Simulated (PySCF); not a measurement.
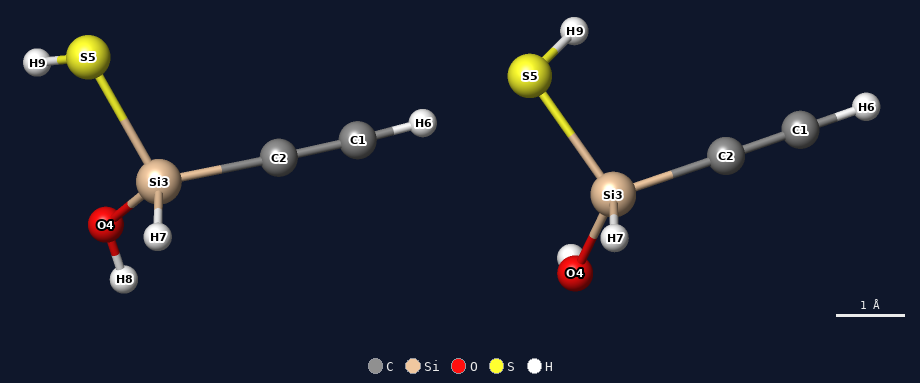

Two geometries of C₂H₄OSSi, drawn at one scale. One is the start of a relaxation, the other its converged end. The picture is a ball-and-stick view, seen at a tilt.

Level of theory: PySCF, PBE0-D3(BJ)/def2-SVP geometry optimisation, gas phase. 

### Which of the two is the end point?

The right one is the relaxed one. The start comes from GFN2-xTB. Its atoms were then displaced at random by about 0.01 Å. After 25 geometry steps the energy has fallen by 0.308 eV. The largest move after the best rigid fit is that of H9, 1.23 Å. Largest moves by element: H 1.23 Å, O 0.78 Å, S 0.41 Å, C 0.30 Å, Si 0.22 Å. Among the contacts that change: Si3–O4 1.595 → 1.656 Å, S5–H9 1.298 → 1.351 Å, C1–H6 1.028 → 1.076 Å, C2–Si3 1.865 → 1.834 Å. Among the angles between lasting bonds that change: O4–Si3–S5 103.4° → 114.9°, O4–Si3–H7 114.6° → 105.4°, Si3–O4–H8 123.0° → 117.6°. Among other motions, groups turn about Si3–O4 by about 115°, Si3–S5 by about 80°.

Run time: the PBE0-D3(BJ)/def2-SVP geometry optimisation behind this (9 atoms in its input) took 89 s of wall time on one thread of Arm Neoverse V1, with a peak memory of 0.41 GiB. The host was shared, so the time is rough.
